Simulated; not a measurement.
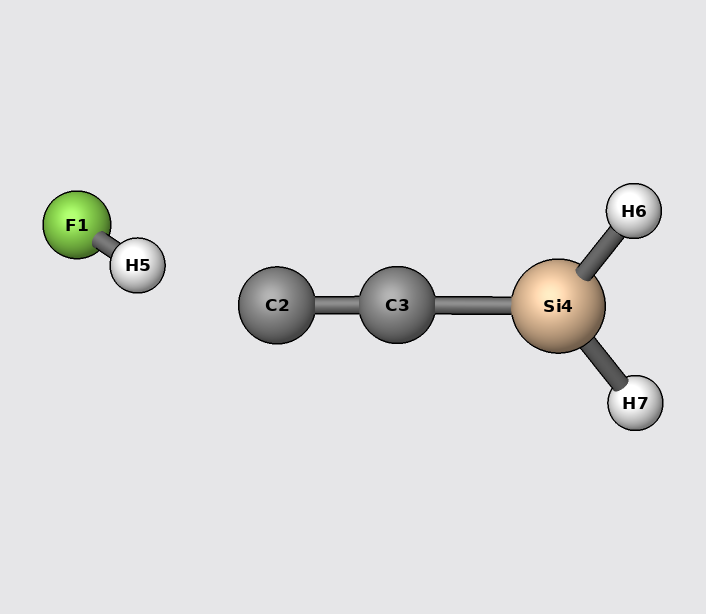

The questions are on Mulliken charges. The computed structure is the end point of a PBE-D4/def2-SVP optimisation. No frequency run is at hand to confirm it as a minimum. Properties computed with RKS PBE-D4/def2-SVP.

Give the Mulliken charges atom by atom.

```csv
atom,value (e)
F1,−0.29
C2,−0.21
C3,−0.13
Si4,0.40
H5,0.22
H6,0.00
H7,0.00
```

Mulliken values depend strongly on the basis set and can even reverse the polarity of a bond.

Timing: the run behind this (7 atoms in its input) needed 24 s of wall time on 2 threads of AMD EPYC 7R13. The host was shared, and the program was a development build.
